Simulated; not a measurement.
C$_{2}$H$_{9}$NSi: geometry relaxation (part 1 of 2)

System: C$_{2}$H$_{9}$NSi.
Method: HF/3-21G, RHF.

The geometry comes from this level: PBE0-D4/def2-TZVP. Figures and captions count atoms from 1; the log counts them from 0 in places.

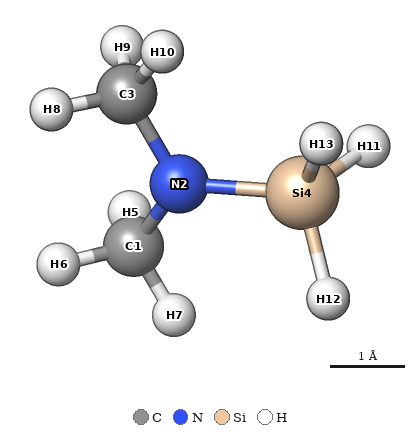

*The structure as given in the input (ball-and-stick view, seen at a tilt; atoms are numbered from 1 in the order of the input).*

Bond lengths as drawn: C–H 1.09 to 1.10 Å, C–N 1.44 Å, H–Si 1.49 to 1.50 Å and N–Si 1.72 Å.

## Input
```yaml
crystal:
  periodic: [false, false, false]
  atoms:
    - {symbol: C, position_ang: [-0.853400, 1.051500, -0.567400]}
    - {symbol: N, position_ang: [-0.064300, 0.101400, 0.176900]}
    - {symbol: C, position_ang: [1.257300, 0.576800, 0.503700]}
    - {symbol: Si, position_ang: [-0.404400, -1.580400, 0.101900]}
    - {symbol: H, position_ang: [-0.416100, 1.292500, -1.548500]}
    - {symbol: H, position_ang: [-0.947500, 1.991500, -0.009400]}
    - {symbol: H, position_ang: [-1.860700, 0.663700, -0.735400]}
    - {symbol: H, position_ang: [1.197400, 1.509100, 1.079000]}
    - {symbol: H, position_ang: [1.870100, 0.778300, -0.388400]}
    - {symbol: H, position_ang: [1.787100, -0.156700, 1.115700]}
    - {symbol: H, position_ang: [0.068700, -2.275300, -1.137100]}
    - {symbol: H, position_ang: [-1.879700, -1.752300, 0.167000]}
    - {symbol: H, position_ang: [0.265600, -2.234700, 1.256700]}
basis:
  gaussian: {orbitals: 3-21G.json}
hamiltonian: {xc: hf}
relax: {f_tol: 0.002}
output: {orbitals: {seedname: orbitals}}
```

Hardware: 1 thread of Arm Neoverse V2, 24 GiB of memory available, shared host.

Command:
```bash
dft run job.yaml --threads 1 --pin off --max-ram 3480MiB --events-out events.jsonl --progress --plain --runs-dir runs
```

## Output
```
The last accepted step is kept in runs//last_step.txt (removed where the run ends without a failure and the disk answers)
Functional definition: HF
  name "HF"
  exchange = exact_x
  correlation = 0
763 factors; integrals over basis functions are off by at most 4.9e-4 eV
mean field evaluation 1: about -11483.6194 eV, gradient 2.3e1 eV
mean field evaluation 2: about -11483.6160 eV, gradient 2.3e1 eV
mean field evaluation 4: about -11484.9729 eV, gradient 3.1e0 eV
mean field evaluation 8: about -11484.9948 eV, gradient 7.2e-3 eV
mean field -11484.99476280 eV, -422.0657727239 hartree, gradient 8.2e-6 eV, S^2 0.000000; 0 other end points of the search recorded, 0 dependent functions left out
the calculation of the forces begins
reference -11484.99476280 eV, -422.0657727239 hartree; 21, 21 occupied and 37, 37 virtual orbitals, 763 factors
relax step   1: F+E_penalty+E_count = -11484.99476280 eV  Δ(F+E_penalty+E_count) = +0.000e0 eV  max|allowed force component| = 1.031e0 eV/Å  Δτ_max = 0.0000 Å  (29 SCF iters, accepted)
these checks for a lower state are left out or cut short: starts, cluster_reference, orbital_swaps, neighbouring_geometries, increment
763 factors; integrals over basis functions are off by at most 5.0e-4 eV
mean field -11485.05469110 eV, -422.0679750484 hartree, gradient 5.3e-5 eV, S^2 0.000000; 0 other end points of the search recorded, 0 dependent functions left out
the calculation of the forces begins
reference -11485.05469110 eV, -422.0679750484 hartree; 21, 21 occupied and 37, 37 virtual orbitals, 763 factors
relax step   2: F+E_penalty+E_count = -11485.05469110 eV  Δ(F+E_penalty+E_count) = -5.993e-2 eV  max|allowed force component| = 3.905e-1 eV/Å  Δτ_max = 0.0603 Å  (22 SCF iters, accepted)
these checks for a lower state are left out or cut short: starts, cluster_reference, orbital_swaps, neighbouring_geometries, increment
763 factors; integrals over basis functions are off by at most 5.0e-4 eV
mean field evaluation 16: about -11485.0550 eV, gradient 1.9e0 eV
mean field -11485.06327549 eV, -422.0682905187 hartree, gradient 5.8e-5 eV, S^2 0.000000; 0 other end points of the search recorded, 0 dependent functions left out
the calculation of the forces begins
reference -11485.06327549 eV, -422.0682905187 hartree; 21, 21 occupied and 37, 37 virtual orbitals, 763 factors
relax step   3: F+E_penalty+E_count = -11485.06327549 eV  Δ(F+E_penalty+E_count) = -8.584e-3 eV  max|allowed force component| = 4.200e-2 eV/Å  Δτ_max = 0.0408 Å  (22 SCF iters, accepted)
these checks for a lower state are left out or cut short: starts, cluster_reference, orbital_swaps, neighbouring_geometries, increment
763 factors; integrals over basis functions are off by at most 5.0e-4 eV
mean field -11485.06419860 eV, -422.0683244422 hartree, gradient 5.6e-5 eV, S^2 0.000000; 0 other end points of the search recorded, 0 dependent functions left out
the calculation of the forces begins
reference -11485.06419860 eV, -422.0683244422 hartree; 21, 21 occupied and 37, 37 virtual orbitals, 763 factors
relax step   4: F+E_penalty+E_count = -11485.06419860 eV  Δ(F+E_penalty+E_count) = -9.231e-4 eV  max|allowed force component| = 4.354e-2 eV/Å  Δτ_max = 0.0246 Å  (22 SCF iters, accepted)
these checks for a lower state are left out or cut short: starts, cluster_reference, orbital_swaps, neighbouring_geometries, increment
763 factors; integrals over basis functions are off by at most 5.1e-4 eV
mean field -11485.06494435 eV, -422.0683518481 hartree, gradient 5.6e-5 eV, S^2 0.000000; 0 other end points of the search recorded, 0 dependent functions left out
the calculation of the forces begins
reference -11485.06494435 eV, -422.0683518481 hartree; 21, 21 occupied and 37, 37 virtual orbitals, 763 factors
relax step   5: F+E_penalty+E_count = -11485.06494435 eV  Δ(F+E_penalty+E_count) = -7.458e-4 eV  max|allowed force component| = 1.442e-1 eV/Å  Δτ_max = 0.0456 Å  (22 SCF iters, accepted)
these checks for a lower state are left out or cut short: starts, cluster_reference, orbital_swaps, neighbouring_geometries, increment
763 factors; integrals over basis functions are off by at most 5.0e-4 eV
mean field evaluation 32: about -11485.0698 eV, gradient 5.4e-4 eV
mean field -11485.06561550 eV, -422.0683765125 hartree, gradient 5.6e-5 eV, S^2 0.000000; 0 other end points of the search recorded, 0 dependent functions left out
the calculation of the forces begins
reference -11485.06561550 eV, -422.0683765125 hartree; 21, 21 occupied and 37, 37 virtual orbitals, 763 factors
relax step   6: F+E_penalty+E_count = -11485.06561550 eV  Δ(F+E_penalty+E_count) = -6.712e-4 eV  max|allowed force component| = 3.779e-2 eV/Å  Δτ_max = 0.0095 Å  (23 SCF iters, accepted)
these checks for a lower state are left out or cut short: starts, cluster_reference, orbital_swaps, neighbouring_geometries, increment
763 factors; integrals over basis functions are off by at most 5.0e-4 eV
mean field -11485.06569768 eV, -422.0683795325 hartree, gradient 5.6e-5 eV, S^2 0.000000; 0 other end points of the search recorded, 0 dependent functions left out
the calculation of the forces begins
reference -11485.06569768 eV, -422.0683795325 hartree; 21, 21 occupied and 37, 37 virtual orbitals, 763 factors
relax step   7: F+E_penalty+E_count = -11485.06569768 eV  Δ(F+E_penalty+E_count) = -8.218e-5 eV  max|allowed force component| = 4.314e-3 eV/Å  Δτ_max = 0.0067 Å  (22 SCF iters, accepted)
these checks for a lower state are left out or cut short: starts, cluster_reference, orbital_swaps, neighbouring_geometries, increment
763 factors; integrals over basis functions are off by at most 5.0e-4 eV
mean field -11485.06570347 eV, -422.0683797455 hartree, gradient 5.6e-5 eV, S^2 0.000000; 0 other end points of the search recorded, 0 dependent functions left out
the calculation of the forces begins
reference -11485.06570347 eV, -422.0683797455 hartree; 21, 21 occupied and 37, 37 virtual orbitals, 763 factors
relax step   8: F+E_penalty+E_count = -11485.06570347 eV  Δ(F+E_penalty+E_count) = -5.797e-6 eV  max|allowed force component| = 6.257e-3 eV/Å  Δτ_max = 0.0034 Å  (23 SCF iters, accepted)
these checks for a lower state are left out or cut short: starts, cluster_reference, orbital_swaps, neighbouring_geometries, increment
763 factors; integrals over basis functions are off by at most 5.1e-4 eV
mean field -11485.06570727 eV, -422.0683798851 hartree, gradient 5.6e-5 eV, S^2 0.000000; 0 other end points of the search recorded, 0 dependent functions left out
the calculation of the forces begins
reference -11485.06570727 eV, -422.0683798851 hartree; 21, 21 occupied and 37, 37 virtual orbitals, 763 factors
relax step   9: F+E_penalty+E_count = -11485.06570727 eV  Δ(F+E_penalty+E_count) = -3.797e-6 eV  max|allowed force component| = 1.249e-3 eV/Å  Δτ_max = 0.0014 Å  (24 SCF iters, accepted)
```

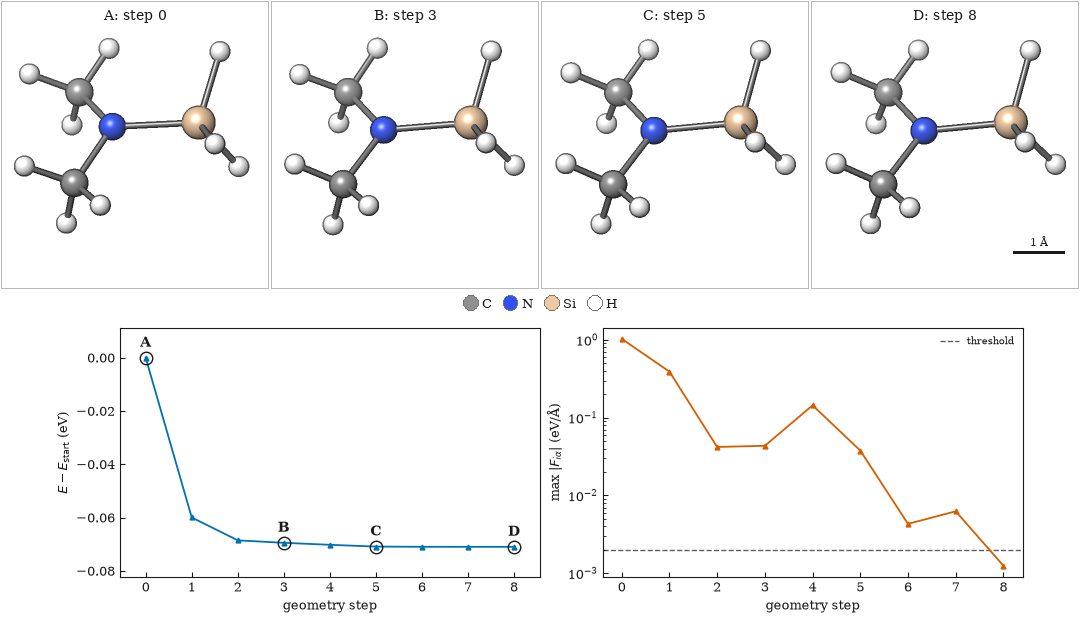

*Frames of the relaxation (ball-and-stick view, seen at a tilt) above the curves, on which the letters mark them (the first geometry is step 0 here and step 1 in the log).*

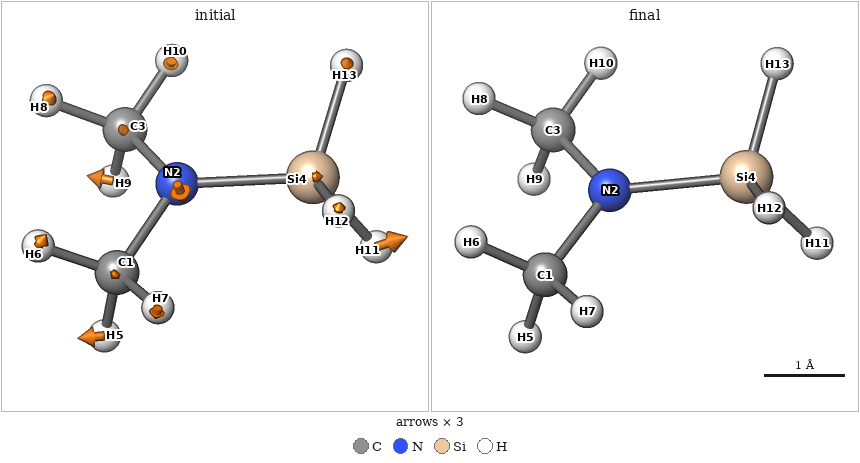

*Before (left) and after (right) the relaxation, at one scale (ball-and-stick view, seen at a tilt). The orange arrows give the displacements, magnified 3 times.*

After 8 geometry steps the energy has fallen by 0.071 eV. The largest force component goes from 1 to 0.0012 eV/Å. The atom that moves furthest after the best rigid fit is H11 (0.15 Å). Largest moves by element: H 0.15 Å, N 0.12 Å, Si 0.04 Å, C 0.04 Å. Among the contacts that change: N2–Si4 1.717 → 1.746 Å, C1–N2 1.442 → 1.464 Å, C1–H5 1.101 → 1.089 Å, C1–H7 1.092 → 1.084 Å. Among the angles that change: C1–N2–Si4 120.9° → 123.0°. (Atoms are counted from 1 in the order of the input.)

```
763 factors; integrals over basis functions are off by at most 5.1e-4 eV
mean field -11485.06570727 eV, -422.0683798851 hartree, gradient 5.6e-5 eV, S^2 0.000000; 1 other end points of the search recorded, 0 dependent functions left out
the calculation of the forces begins
reference -11485.06570727 eV, -422.0683798851 hartree; 21, 21 occupied and 37, 37 virtual orbitals, 763 factors
Total energy: -11485.06570727 eV, -422.0683798851 hartree
Atom 0 at    -0.851063     1.078722    -0.593510 Å, force    -0.001078     0.000620     0.000256 eV/Å
Atom 1 at    -0.013884     0.075369     0.066099 Å, force    -0.000176    -0.001249    -0.000171 eV/Å
Atom 2 at     1.285666     0.598217     0.490920 Å, force     0.000588     0.000248     0.001103 eV/Å
Atom 3 at    -0.414411    -1.624180     0.102257 Å, force     0.000041     0.000618     0.000171 eV/Å
Atom 4 at    -0.421139     1.409288    -1.537552 Å, force    -0.000055    -0.000067     0.000146 eV/Å
Atom 5 at    -0.965587     1.950373     0.045626 Å, force     0.000088    -0.000573    -0.000560 eV/Å
Atom 6 at    -1.838568     0.679898    -0.793419 Å, force     0.000678     0.000356    -0.000042 eV/Å
Atom 7 at     1.149993     1.474631     1.119312 Å, force     0.000187    -0.000594    -0.000506 eV/Å
Atom 8 at     1.904461     0.886296    -0.357269 Å, force    -0.000109    -0.000054     0.000123 eV/Å
Atom 9 at     1.825929    -0.144167     1.066397 Å, force    -0.000209     0.000557    -0.000489 eV/Å
Atom 10 at     0.015730    -2.411756    -1.093892 Å, force     0.000076     0.000185    -0.000079 eV/Å
Atom 11 at    -1.892275    -1.764424     0.209829 Å, force    -0.000188     0.000012    -0.000059 eV/Å
Atom 12 at     0.235249    -2.242865     1.289901 Å, force     0.000157    -0.000059     0.000107 eV/Å
Dipole moment:     0.063949     0.191127    -0.041317 e Å
```

The run behind this (13 atoms in its input) took 7.5 s of wall time on one thread of Arm Neoverse V2. The machine was shared, and the program was a development build.
